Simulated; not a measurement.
```yaml
atoms:
  - { symbol: C, position_ang: [-1.4048, -0.3043, 1.2996] }
  - { symbol: Si, position_ang: [0.3144, 0.1242, 0.7020] }
  - { symbol: N, position_ang: [1.0361, -1.3585, 0.1235] }
  - { symbol: Si, position_ang: [0.2836, 1.3849, -1.2814] }
  - { symbol: O, position_ang: [0.1665, 0.2204, -2.4560] }
  - { symbol: H, position_ang: [-1.9220, 0.5933, 1.6467] }
  - { symbol: H, position_ang: [-1.9982, -0.7480, 0.4970] }
  - { symbol: H, position_ang: [-1.3680, -1.0109, 2.1334] }
  - { symbol: H, position_ang: [1.0643, 0.7701, 1.8248] }
  - { symbol: H, position_ang: [2.0172, -1.3482, -0.1162] }
  - { symbol: H, position_ang: [0.8267, -2.2095, 0.6256] }
  - { symbol: H, position_ang: [1.5136, 2.2072, -1.4784] }
  - { symbol: H, position_ang: [-0.8783, 2.3098, -1.3925] }
  - { symbol: H, position_ang: [0.3360, -0.6599, -2.0993] }
```

Geometry: PBE0-D4/def2-TZVP.

All numbers below come from RKS PBE0-D4/def2-TZVPP.

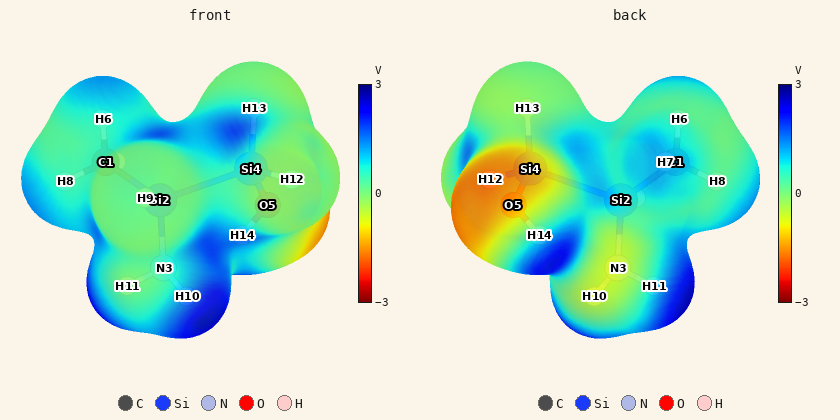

CH9NOSi2 (SMILES C[SiH](N)[SiH2]O). The electrostatic potential painted on the density surface at 0.004 e/bohr³, seen from the front and from behind; red is negative and blue positive.

Question: Describe the electrostatic potential map.

Answer: The most negative region (about −1.7 V) lies over O5, the most positive (about +2.6 V) over H10 and H11. O5 is a likely acceptor of a hydrogen bond.

Run time: the PBE0-D4/def2-TZVPP single point behind this (14 atoms in its input) took 3.2 s (wall time) on 4 threads of Intel Xeon Platinum 8488C. Command: `dft run in.yaml --threads 4 --pin off --events-out ev --progress --plain --max-ram 10444MiB`. The host was shared, so the time is rough. The program was a development build.
